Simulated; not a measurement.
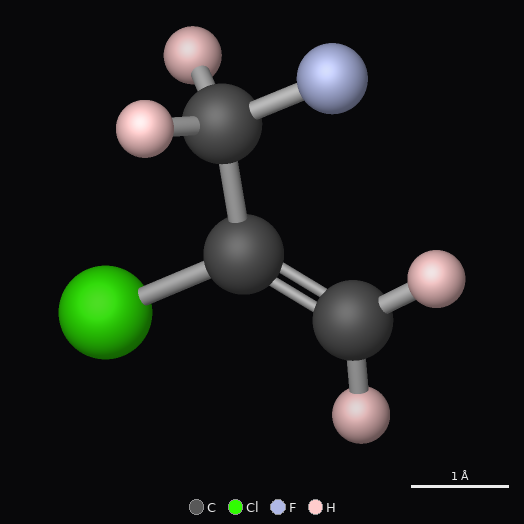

The picture shows the input geometry.

Input:

```yaml
crystal:
  periodic: [false, false, false]
  atoms:
    - {symbol: C, position_ang: [0.513663, 0.866748, -0.981343]}
    - {symbol: C, position_ang: [0.505855, -0.077066, -0.059040]}
    - {symbol: Cl, position_ang: [1.936158, -0.930984, 0.407320]}
    - {symbol: C, position_ang: [-0.686449, -0.548329, 0.706320]}
    - {symbol: F, position_ang: [-1.814852, 0.134589, 0.326442]}
    - {symbol: H, position_ang: [-0.412729, 1.367105, -1.231881]}
    - {symbol: H, position_ang: [1.421969, 1.153160, -1.493124]}
    - {symbol: H, position_ang: [-0.847142, -1.617099, 0.529161]}
    - {symbol: H, position_ang: [-0.528074, -0.394422, 1.779046]}
basis:
  gaussian: {orbitals: def2-SVP}
hamiltonian: {xc: {name: PBE}, dispersion: d3bjatm}
md: {timestep: 1 fs, n_steps: 20, ensemble: nvt_langevin, temperature: 300, initial_velocities: maxwell_boltzmann, friction: 0.01, seed: 961}
```

Command:

```sh
dft run in.yaml --threads 2 --pin off --events-out ev --progress --plain --max-ram 4352MiB
```

Output (its end):

```
mean field -18394.46967441 eV, -675.9842923151 hartree, gradient 2.3e-5 eV, S^2 0.000000; 1 other end points of the search recorded, 0 dependent functions left out
the calculation of the forces begins
reference -18394.46970160 eV, -675.9842933144 hartree; 24, 24 occupied and 70, 70 virtual orbitals, 1049 factors
md step    20: t =    20.00 fs  T =   141.5 K  F+E_penalty+E_count = -18394.65432922 eV  E_kin = 0.164624 eV  (30 SCF iters, 3 dispersion substeps)
Total energy: -18394.65435641 eV, -675.9910792537 hartree
Atom 0 at     0.598855     0.974947    -0.928393 Å, force    -0.909642    -0.145756     0.302409 eV/Å
Atom 1 at     0.513949    -0.019024    -0.037894 Å, force     0.066250    -0.997098     0.927639 eV/Å
Atom 2 at     1.935564    -1.018933     0.393632 Å, force    -0.398174     0.460837    -0.076169 eV/Å
Atom 3 at    -0.707614    -0.521352     0.732754 Å, force    -0.321246     1.494950    -1.543460 eV/Å
Atom 4 at    -1.849866     0.142430     0.244693 Å, force     0.529433    -0.226656     0.519026 eV/Å
Atom 5 at    -0.349068     1.498510    -1.212520 Å, force     0.712965    -0.107748     0.135096 eV/Å
Atom 6 at     1.587290     1.192649    -1.322934 Å, force     0.182497     0.337550    -0.489813 eV/Å
Atom 7 at    -0.848183    -1.574952     0.576318 Å, force    -0.039019    -1.324260    -0.410696 eV/Å
Atom 8 at    -0.619422    -0.409606     1.815570 Å, force     0.176938     0.508181     0.635968 eV/Å
Dipole moment:     0.022900    -0.019760     0.060810 e Å
```

Self-consistency was reached.

The run behind this (9 atoms in its input) took 34 s (wall time) on 2 threads of Arm Neoverse V1. The host was shared with other jobs. The program was a development build.
